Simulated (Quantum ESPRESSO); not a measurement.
# Does Fe want to be a ferromagnet?

Fe, cubic, space group Im3̄m (No. 229), a = 2.866 Å. The total spin moment was held at a series of values, computed with PBE in Quantum ESPRESSO (a plane-wave cutoff of 544 eV and 16 × 16 × 16 k-points). The second plot shows the slope dE/dM, which is the magnetic field needed to hold each moment (1 meV/μB is 17.3 T). Energies count from the state without a moment.

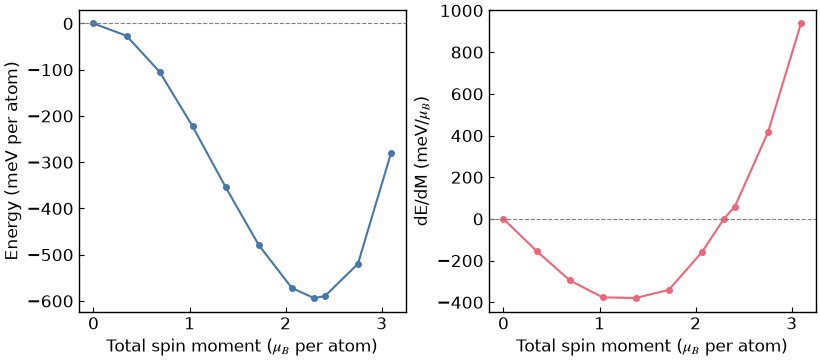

The energy falls as soon as a moment forms, so the state without spin is unstable, as by Stoner's criterion. A run with a free moment settles at 2.29 μB per atom, where the slope vanishes. The lowest point of the curve is 594 meV below the state without spin. Holding 3.10 μB would take about 16000 T, far more than any laboratory magnet gives. The real crystal is a ferromagnet.

Wall times in the study that this comes from, which may hold more runs than are used here (Quantum ESPRESSO's pw.x, SCF, PBE, spin-polarised, Fe, 1 atom, k-mesh 16×16×16, cutoff 544.2 eV): 11 runs, 4 to 4.8 s each, on 4 MPI ranks of Arm Neoverse V2, shared host.

[This study's Quantum ESPRESSO runs used version 7.5.]
